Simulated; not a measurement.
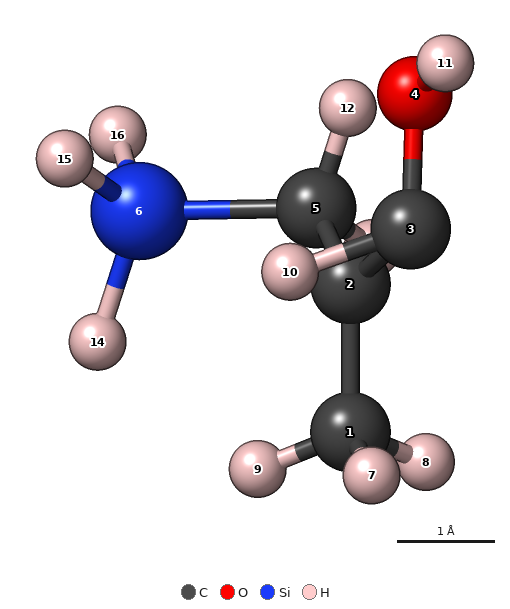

*The input geometry (ball-and-stick view, seen at a tilt; atoms are numbered from 1 in the order of the input).*

Bond lengths as drawn: C–C 1.46 to 1.54 Å, C–H 1.10 to 1.32 Å, C–O 1.41 Å, C–Si 1.88 Å, H–O 1.02 Å and H–Si 1.44 Å.

# Run report: C4H10OSi, molecular dynamics (part 1 of 3)

C4H10OSi, computed with RKS r2SCANh-D4/STO-3G.

It belongs to a series of runs on one base structure; here: dynamics from the highest image of the converged band. Figures and captions count atoms from 1; the log counts them from 0 in places.

## Input
```yaml
crystal:
  periodic: [false, false, false]
  atoms:
    - { symbol: C, position_ang: [-1.265359, -0.969508, -0.973014] }
    - { symbol: C, position_ang: [0.012995, -0.708404, -0.163672] }
    - { symbol: C, position_ang: [0.626983, -1.865635, 0.487788] }
    - { symbol: O, position_ang: [1.859837, -1.449539, 1.032619] }
    - { symbol: C, position_ang: [0.694149, 0.652172, -0.37415] }
    - { symbol: Si, position_ang: [-0.19445, 2.096729, 0.439625] }
    - { symbol: H, position_ang: [-1.685757, -1.945756, -0.704064] }
    - { symbol: H, position_ang: [-1.021328, -0.97892, -2.044495] }
    - { symbol: H, position_ang: [-2.020237, -0.188724, -0.809318] }
    - { symbol: H, position_ang: [-0.387038, -1.232506, 1.055075] }
    - { symbol: H, position_ang: [2.145005, -2.264186, 1.572369] }
    - { symbol: H, position_ang: [1.71478, 0.573167, 0.020952] }
    - { symbol: H, position_ang: [0.770099, 0.835153, -1.454685] }
    - { symbol: H, position_ang: [-1.520785, 2.243752, -0.106393] }
    - { symbol: H, position_ang: [-0.296107, 1.866446, 1.85931] }
    - { symbol: H, position_ang: [0.544513, 3.313059, 0.206451] }
basis:
  gaussian: { orbitals: STO-3G }
hamiltonian:
  xc: r2scanh
  dispersion: d4
md:
  timestep: 0.5
  n_steps: 110
  ensemble: nve
  temperature: 100.0
  initial_velocities: maxwell_boltzmann
  seed: 6446
```

Launched with:
```bash
dft run input.yaml --threads 1 --pin off --max-ram 2048MiB --backend cpu --events-out ev --progress --plain --runs-dir out
```

## The program's output
```
Engine: dft, x86_64-unknown-linux-gnu
Functional definition: r2SCANh
  parameter a = 0.1
  parameter k0 = 0.174
  parameter k1 = 0.065
  parameter a1 = 4.9479
  exchange = (1 - a)*r2scan_x(k0 = k0, k1 = k1, a1 = a1) + a*exact_x
  correlation = r2scan_c
655 factors; integrals over basis functions are off by at most 1.6e-5 eV
mean field evaluation 1: about -14055.6695 eV, gradient 2.0e1 eV
mean field evaluation 2: about -14053.9928 eV, gradient 3.0e1 eV
mean field evaluation 4: about -14057.0558 eV, gradient 7.9e-1 eV
mean field evaluation 8: about -14056.9468 eV, gradient 6.7e-2 eV
mean field -14056.94686072 eV, -516.5832689906 hartree, gradient 2.9e-5 eV, S^2 0.000000; 0 other end points of the search recorded, 0 dependent functions left out
the calculation of the forces begins
reference -14056.94686780 eV, -516.5832692509 hartree; 28, 28 occupied and 16, 16 virtual orbitals, 655 factors
md step     0: t =     0.00 fs  T =   100.0 K  F+E_penalty+E_count = -14057.04507974 eV  E_kin = 0.180964 eV  conserved = -14056.86411574 eV  (23 SCF iters)
these checks for a lower state are left out or cut short: starts, cluster_reference, orbital_swaps, neighbouring_geometries, increment
655 factors; integrals over basis functions are off by at most 1.6e-5 eV
mean field evaluation 16: about -14057.0526 eV, gradient 1.8e-3 eV
mean field -14056.94166397 eV, -516.5830780136 hartree, gradient 1.2e-5 eV, S^2 0.000000; 0 other end points of the search recorded, 0 dependent functions left out
the calculation of the forces begins
reference -14056.94167105 eV, -516.5830782738 hartree; 28, 28 occupied and 16, 16 virtual orbitals, 655 factors
md step     1: t =     0.50 fs  T =    97.2 K  F+E_penalty+E_count = -14057.03991247 eV  E_kin = 0.175878 eV  conserved = -14056.86403487 eV  (28 SCF iters)
[... from here on the SCF iterations and repeated set-up lines of each step are left out, up to the last step ...]
md step     2: t =     1.00 fs  T =    89.4 K  F+E_penalty+E_count = -14057.02562807 eV  E_kin = 0.161830 eV  conserved = -14056.86379814 eV  (29 SCF iters)
md step     3: t =     1.50 fs  T =    78.7 K  F+E_penalty+E_count = -14057.00595912 eV  E_kin = 0.142472 eV  conserved = -14056.86348671 eV  (29 SCF iters)
md step     4: t =     2.00 fs  T =    67.7 K  F+E_penalty+E_count = -14056.98579723 eV  E_kin = 0.122588 eV  conserved = -14056.86320933 eV  (28 SCF iters)
md step     5: t =     2.50 fs  T =    58.8 K  F+E_penalty+E_count = -14056.96949221 eV  E_kin = 0.106432 eV  conserved = -14056.86306013 eV  (22 SCF iters)
md step     6: t =     3.00 fs  T =    53.2 K  F+E_penalty+E_count = -14056.95939638 eV  E_kin = 0.096319 eV  conserved = -14056.86307769 eV  (23 SCF iters)
md step     7: t =     3.50 fs  T =    50.9 K  F+E_penalty+E_count = -14056.95526397 eV  E_kin = 0.092032 eV  conserved = -14056.86323168 eV  (23 SCF iters)
md step     8: t =     4.00 fs  T =    50.4 K  F+E_penalty+E_count = -14056.95471218 eV  E_kin = 0.091270 eV  conserved = -14056.86344190 eV  (23 SCF iters)
md step     9: t =     4.50 fs  T =    50.2 K  F+E_penalty+E_count = -14056.95446165 eV  E_kin = 0.090846 eV  conserved = -14056.86361563 eV  (22 SCF iters)
md step    10: t =     5.00 fs  T =    48.7 K  F+E_penalty+E_count = -14056.95178245 eV  E_kin = 0.088099 eV  conserved = -14056.86368383 eV  (22 SCF iters)
md step    11: t =     5.50 fs  T =    45.3 K  F+E_penalty+E_count = -14056.94558129 eV  E_kin = 0.081959 eV  conserved = -14056.86362254 eV  (22 SCF iters)
md step    12: t =     6.00 fs  T =    40.5 K  F+E_penalty+E_count = -14056.93678563 eV  E_kin = 0.073329 eV  conserved = -14056.86345684 eV  (22 SCF iters)
md step    13: t =     6.50 fs  T =    35.8 K  F+E_penalty+E_count = -14056.92795544 eV  E_kin = 0.064706 eV  conserved = -14056.86324936 eV  (22 SCF iters)
md step    14: t =     7.00 fs  T =    32.7 K  F+E_penalty+E_count = -14056.92230514 eV  E_kin = 0.059229 eV  conserved = -14056.86307662 eV  (24 SCF iters)
md step    15: t =     7.50 fs  T =    32.9 K  F+E_penalty+E_count = -14056.92251518 eV  E_kin = 0.059517 eV  conserved = -14056.86299816 eV  (24 SCF iters)
md step    16: t =     8.00 fs  T =    36.9 K  F+E_penalty+E_count = -14056.92980772 eV  E_kin = 0.066776 eV  conserved = -14056.86303218 eV  (22 SCF iters)
md step    17: t =     8.50 fs  T =    44.5 K  F+E_penalty+E_count = -14056.94366591 eV  E_kin = 0.080518 eV  conserved = -14056.86314826 eV  (22 SCF iters)
md step    18: t =     9.00 fs  T =    54.7 K  F+E_penalty+E_count = -14056.96230353 eV  E_kin = 0.099021 eV  conserved = -14056.86328235 eV  (22 SCF iters)
md step    19: t =     9.50 fs  T =    66.5 K  F+E_penalty+E_count = -14056.98365516 eV  E_kin = 0.120289 eV  conserved = -14056.86336616 eV  (25 SCF iters)
md step    20: t =    10.00 fs  T =    79.1 K  F+E_penalty+E_count = -14057.00643547 eV  E_kin = 0.143079 eV  conserved = -14056.86335684 eV  (28 SCF iters)
md step    21: t =    10.50 fs  T =    92.6 K  F+E_penalty+E_count = -14057.03080969 eV  E_kin = 0.167556 eV  conserved = -14056.86325343 eV  (28 SCF iters)
md step    22: t =    11.00 fs  T =   107.9 K  F+E_penalty+E_count = -14057.05841665 eV  E_kin = 0.195322 eV  conserved = -14056.86309428 eV  (28 SCF iters)
md step    23: t =    11.50 fs  T =   126.5 K  F+E_penalty+E_count = -14057.09179576 eV  E_kin = 0.228863 eV  conserved = -14056.86293295 eV  (28 SCF iters)
md step    24: t =    12.00 fs  T =   149.6 K  F+E_penalty+E_count = -14057.13357711 eV  E_kin = 0.270769 eV  conserved = -14056.86280778 eV  (28 SCF iters)
md step    25: t =    12.50 fs  T =   178.6 K  F+E_penalty+E_count = -14057.18590852 eV  E_kin = 0.323187 eV  conserved = -14056.86272134 eV  (28 SCF iters)
md step    26: t =    13.00 fs  T =   214.3 K  F+E_penalty+E_count = -14057.25043053 eV  E_kin = 0.387785 eV  conserved = -14056.86264523 eV  (28 SCF iters)
md step    27: t =    13.50 fs  T =   257.6 K  F+E_penalty+E_count = -14057.32873185 eV  E_kin = 0.466185 eV  conserved = -14056.86254655 eV  (27 SCF iters)
md step    28: t =    14.00 fs  T =   309.7 K  F+E_penalty+E_count = -14057.42288445 eV  E_kin = 0.560465 eV  conserved = -14056.86241901 eV  (27 SCF iters)
md step    29: t =    14.50 fs  T =   372.1 K  F+E_penalty+E_count = -14057.53559071 eV  E_kin = 0.673294 eV  conserved = -14056.86229687 eV  (27 SCF iters, 3 dispersion substeps)
md step    30: t =    15.00 fs  T =   446.2 K  F+E_penalty+E_count = -14057.66971169 eV  E_kin = 0.807465 eV  conserved = -14056.86224624 eV  (28 SCF iters, 3 dispersion substeps)
md step    31: t =    15.50 fs  T =   533.2 K  F+E_penalty+E_count = -14057.82726588 eV  E_kin = 0.964924 eV  conserved = -14056.86234232 eV  (27 SCF iters, 3 dispersion substeps)
md step    32: t =    16.00 fs  T =   633.0 K  F+E_penalty+E_count = -14058.00822375 eV  E_kin = 1.145568 eV  conserved = -14056.86265584 eV  (27 SCF iters, 3 dispersion substeps)
md step    33: t =    16.50 fs  T =   743.9 K  F+E_penalty+E_count = -14058.20939350 eV  E_kin = 1.346155 eV  conserved = -14056.86323852 eV  (27 SCF iters, 3 dispersion substeps)
md step    34: t =    17.00 fs  T =   861.8 K  F+E_penalty+E_count = -14058.42366350 eV  E_kin = 1.559557 eV  conserved = -14056.86410656 eV  (27 SCF iters, 3 dispersion substeps)
md step    35: t =    17.50 fs  T =   980.7 K  F+E_penalty+E_count = -14058.63991716 eV  E_kin = 1.774710 eV  conserved = -14056.86520760 eV  (27 SCF iters, 3 dispersion substeps)
md step    36: t =    18.00 fs  T =  1092.9 K  F+E_penalty+E_count = -14058.84407065 eV  E_kin = 1.977678 eV  conserved = -14056.86639263 eV  (26 SCF iters, 3 dispersion substeps)
md step    37: t =    18.50 fs  T =  1190.3 K  F+E_penalty+E_count = -14059.02148396 eV  E_kin = 2.154048 eV  conserved = -14056.86743614 eV  (27 SCF iters, 3 dispersion substeps)
md step    38: t =    19.00 fs  T =  1266.7 K  F+E_penalty+E_count = -14059.16030061 eV  E_kin = 2.292187 eV  conserved = -14056.86811370 eV  (25 SCF iters, 3 dispersion substeps)
md step    39: t =    19.50 fs  T =  1318.6 K  F+E_penalty+E_count = -14059.25453026 eV  E_kin = 2.386227 eV  conserved = -14056.86830365 eV  (27 SCF iters, 3 dispersion substeps)
md step    40: t =    20.00 fs  T =  1347.0 K  F+E_penalty+E_count = -14059.30552884 eV  E_kin = 2.437496 eV  conserved = -14056.86803299 eV  (27 SCF iters, 3 dispersion substeps)
md step    41: t =    20.50 fs  T =  1356.0 K  F+E_penalty+E_count = -14059.32127844 eV  E_kin = 2.453821 eV  conserved = -14056.86745730 eV  (27 SCF iters, 3 dispersion substeps)
md step    42: t =    21.00 fs  T =  1352.2 K  F+E_penalty+E_count = -14059.31386028 eV  E_kin = 2.447077 eV  conserved = -14056.86678328 eV  (27 SCF iters, 3 dispersion substeps)
md step    43: t =    21.50 fs  T =  1342.8 K  F+E_penalty+E_count = -14059.29623094 eV  E_kin = 2.430036 eV  conserved = -14056.86619494 eV  (27 SCF iters, 3 dispersion substeps)
md step    44: t =    22.00 fs  T =  1333.8 K  F+E_penalty+E_count = -14059.27943495 eV  E_kin = 2.413635 eV  conserved = -14056.86579989 eV  (27 SCF iters, 3 dispersion substeps)
md step    45: t =    22.50 fs  T =  1329.2 K  F+E_penalty+E_count = -14059.27100539 eV  E_kin = 2.405383 eV  conserved = -14056.86562212 eV  (27 SCF iters, 3 dispersion substeps)
md step    46: t =    23.00 fs  T =  1331.2 K  F+E_penalty+E_count = -14059.27465665 eV  E_kin = 2.409030 eV  conserved = -14056.86562706 eV  (27 SCF iters, 3 dispersion substeps)
md step    47: t =    23.50 fs  T =  1340.1 K  F+E_penalty+E_count = -14059.29087285 eV  E_kin = 2.425112 eV  conserved = -14056.86576039 eV  (27 SCF iters, 3 dispersion substeps)
md step    48: t =    24.00 fs  T =  1354.9 K  F+E_penalty+E_count = -14059.31781006 eV  E_kin = 2.451834 eV  conserved = -14056.86597652 eV  (27 SCF iters, 3 dispersion substeps)
md step    49: t =    24.50 fs  T =  1373.6 K  F+E_penalty+E_count = -14059.35205410 eV  E_kin = 2.485806 eV  conserved = -14056.86624796 eV  (27 SCF iters, 3 dispersion substeps)
md step    50: t =    25.00 fs  T =  1393.9 K  F+E_penalty+E_count = -14059.38904956 eV  E_kin = 2.522484 eV  conserved = -14056.86656581 eV  (27 SCF iters, 3 dispersion substeps)
md step    51: t =    25.50 fs  T =  1412.6 K  F+E_penalty+E_count = -14059.42320914 eV  E_kin = 2.556283 eV  conserved = -14056.86692566 eV  (27 SCF iters, 3 dispersion substeps)
md step    52: t =    26.00 fs  T =  1426.0 K  F+E_penalty+E_count = -14059.44788128 eV  E_kin = 2.580557 eV  conserved = -14056.86732458 eV  (26 SCF iters, 3 dispersion substeps)
md step    53: t =    26.50 fs  T =  1429.9 K  F+E_penalty+E_count = -14059.45537196 eV  E_kin = 2.587648 eV  conserved = -14056.86772413 eV  (26 SCF iters, 3 dispersion substeps)
md step    54: t =    27.00 fs  T =  1419.8 K  F+E_penalty+E_count = -14059.43742993 eV  E_kin = 2.569383 eV  conserved = -14056.86804729 eV  (26 SCF iters, 3 dispersion substeps)
md step    55: t =    27.50 fs  T =  1391.6 K  F+E_penalty+E_count = -14059.38641286 eV  E_kin = 2.518236 eV  conserved = -14056.86817699 eV  (26 SCF iters, 3 dispersion substeps)
md step    56: t =    28.00 fs  T =  1342.3 K  F+E_penalty+E_count = -14059.29709959 eV  E_kin = 2.429094 eV  conserved = -14056.86800516 eV  (26 SCF iters, 3 dispersion substeps)
md step    57: t =    28.50 fs  T =  1271.6 K  F+E_penalty+E_count = -14059.16854308 eV  E_kin = 2.301057 eV  conserved = -14056.86748640 eV  (25 SCF iters, 3 dispersion substeps)
md step    58: t =    29.00 fs  T =  1181.7 K  F+E_penalty+E_count = -14059.00506461 eV  E_kin = 2.138379 eV  conserved = -14056.86668540 eV  (27 SCF iters, 3 dispersion substeps)
md step    59: t =    29.50 fs  T =  1077.5 K  F+E_penalty+E_count = -14058.81568056 eV  E_kin = 1.949926 eV  conserved = -14056.86575415 eV  (27 SCF iters, 3 dispersion substeps)
md step    60: t =    30.00 fs  T =   965.5 K  F+E_penalty+E_count = -14058.61214518 eV  E_kin = 1.747295 eV  conserved = -14056.86484997 eV  (27 SCF iters, 3 dispersion substeps)
md step    61: t =    30.50 fs  T =   852.4 K  F+E_penalty+E_count = -14058.40659972 eV  E_kin = 1.542518 eV  conserved = -14056.86408190 eV  (27 SCF iters, 3 dispersion substeps)
md step    62: t =    31.00 fs  T =   743.9 K  F+E_penalty+E_count = -14058.20971495 eV  E_kin = 1.346219 eV  conserved = -14056.86349547 eV  (28 SCF iters, 3 dispersion substeps)
md step    63: t =    31.50 fs  T =   644.7 K  F+E_penalty+E_count = -14058.02970094 eV  E_kin = 1.166609 eV  conserved = -14056.86309186 eV  (27 SCF iters, 3 dispersion substeps)
md step    64: t =    32.00 fs  T =   557.7 K  F+E_penalty+E_count = -14057.87205584 eV  E_kin = 1.009201 eV  conserved = -14056.86285518 eV  (27 SCF iters, 3 dispersion substeps)
md step    65: t =    32.50 fs  T =   484.6 K  F+E_penalty+E_count = -14057.73976657 eV  E_kin = 0.877012 eV  conserved = -14056.86275440 eV  (27 SCF iters, 3 dispersion substeps)
md step    66: t =    33.00 fs  T =   426.1 K  F+E_penalty+E_count = -14057.63381664 eV  E_kin = 0.771067 eV  conserved = -14056.86274918 eV  (27 SCF iters, 3 dispersion substeps)
md step    67: t =    33.50 fs  T =   381.9 K  F+E_penalty+E_count = -14057.55383664 eV  E_kin = 0.691036 eV  conserved = -14056.86280072 eV  (29 SCF iters, 3 dispersion substeps)
md step    68: t =    34.00 fs  T =   351.4 K  F+E_penalty+E_count = -14057.49872461 eV  E_kin = 0.635850 eV  conserved = -14056.86287476 eV  (28 SCF iters, 3 dispersion substeps)
md step    69: t =    34.50 fs  T =   333.9 K  F+E_penalty+E_count = -14057.46714566 eV  E_kin = 0.604197 eV  conserved = -14056.86294845 eV  (29 SCF iters, 3 dispersion substeps)
md step    70: t =    35.00 fs  T =   328.7 K  F+E_penalty+E_count = -14057.45785093 eV  E_kin = 0.594842 eV  conserved = -14056.86300860 eV  (28 SCF iters, 3 dispersion substeps)
md step    71: t =    35.50 fs  T =   335.3 K  F+E_penalty+E_count = -14057.46982684 eV  E_kin = 0.606773 eV  conserved = -14056.86305341 eV  (28 SCF iters, 3 dispersion substeps)
md step    72: t =    36.00 fs  T =   353.2 K  F+E_penalty+E_count = -14057.50229973 eV  E_kin = 0.639211 eV  conserved = -14056.86308838 eV  (28 SCF iters, 3 dispersion substeps)
```

Cost: the r2SCANh-D4/STO-3G dynamics run behind this (16 atoms in its input) took 7.6 min on one thread of Intel Xeon Platinum 8488C (Sapphire Rapids), with a peak memory of 0.17 GiB. The host was shared, so the time is rough. The program was a development build.
